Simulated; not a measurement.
## Electronic structure of ClFGaHOSi in real space

```xyz
6

Cl   -3.1597   -0.5127    0.8562
F    -1.3448   -0.5658   -1.2778
Ga   -2.0765   -2.3892   -0.4639
O    -0.5435    1.3325    0.5739
Si   -1.7039    0.8129   -0.2787
H    -2.6349    1.5600   -1.1516
```

Geometry: r2SCAN-D4/def2-SVP.

Theory: isolated molecule in a Gaussian basis; Kohn-Sham density functional theory, functional PBE0.

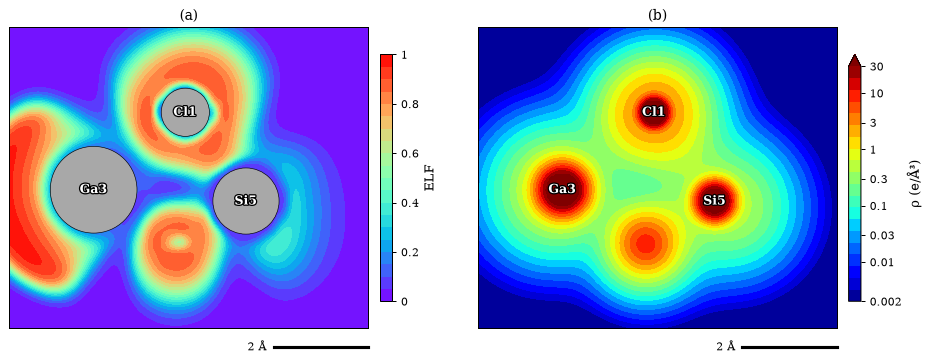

Figure 1. (a) ELF; (b) total electron density on the plane of atoms Ga3, Cl1 and Si5. Grey discs cover the atomic cores in the ELF map.

### Interpret the plot.

The section cuts through Cl, Ga and Si sites.
Si–Cl (2.27 Å): the density is about 0.6 e/Å³ at the midpoint, with its minimum of 0.44 e/Å³ about 0.8 Å from Si; the ELF peaks at about 0.85 between the atoms, as expected for a polar covalent bond.
Ga–Cl (2.54 Å): ρ at the midpoint is about 0.35 e/Å³, with its minimum of 0.31 e/Å³ about 1.1 Å from Ga; the ELF peaks at about 0.85 in the valence shell of Cl, 0.8 Å from its nucleus, and is about 0.45 at the midpoint.
The ELF also peaks beside F2 and Cl1, away from the bonds: lone-pair regions.

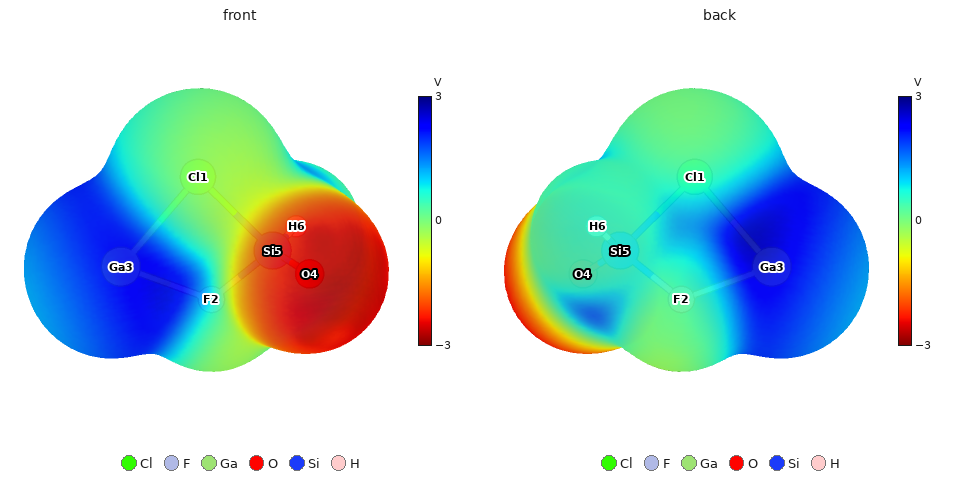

Figure 2. The molecular electrostatic potential painted on the density surface at 0.002 e/bohr³, seen from the front and from behind; the colour scale runs from red (negative) to blue (positive).

### Where is the surface potential most negative and most positive?

The most negative region (about −2.6 V) lies over O4, the most positive (about +2.6 V) over Ga3. O4 is a likely acceptor of a hydrogen bond.

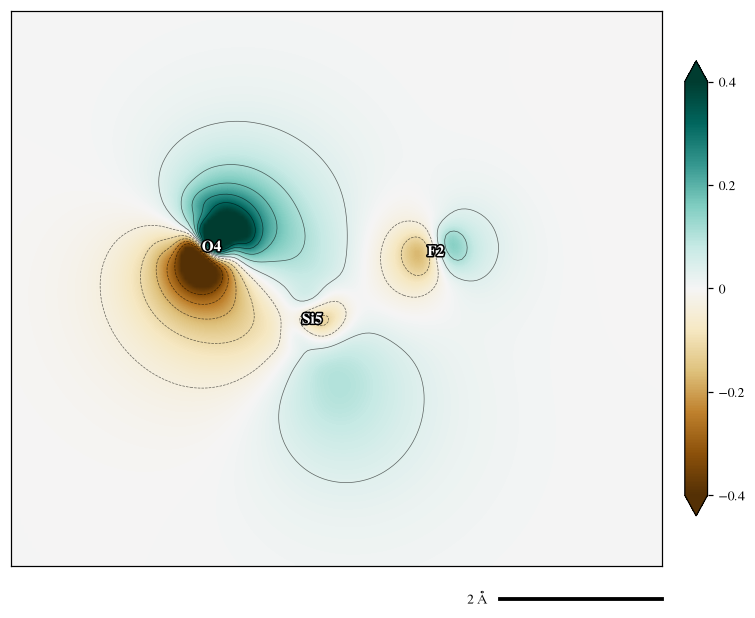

Figure 3. The HOMO on the plane of atoms F2, Si5 and O4 (values in Å⁻³ᐟ²; the overall sign is arbitrary).

### What is the character of this orbital?

It lies mainly on O4 (about 75 %) and Si5 (about 15 %); largely a lone pair of O4. Its energy is −7.73 eV.

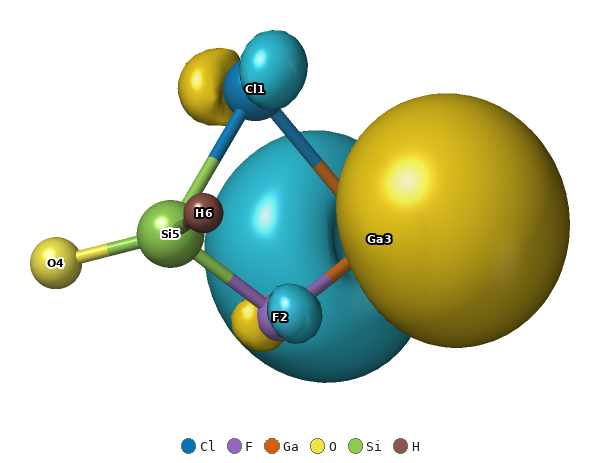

Figure 4. One frontier orbital at ±0.1 Å⁻³ᐟ² (yellow and cyan are the two phases), seen at an oblique angle.

### Which orbital is it: HOMO or LUMO?

The LUMO, at −2.43 eV. By Hirshfeld shares it lies mainly on Ga3 (about 90 %).

The run behind this (6 atoms in its input) took 22 s (wall time) on one thread of Arm Neoverse V1. Launch command: `dft run input.yaml --threads 1 --pin off --max-ram 2610MiB --events-out events.jsonl --progress --plain --runs-dir runs`. The host was shared with other jobs. The program was a development build.
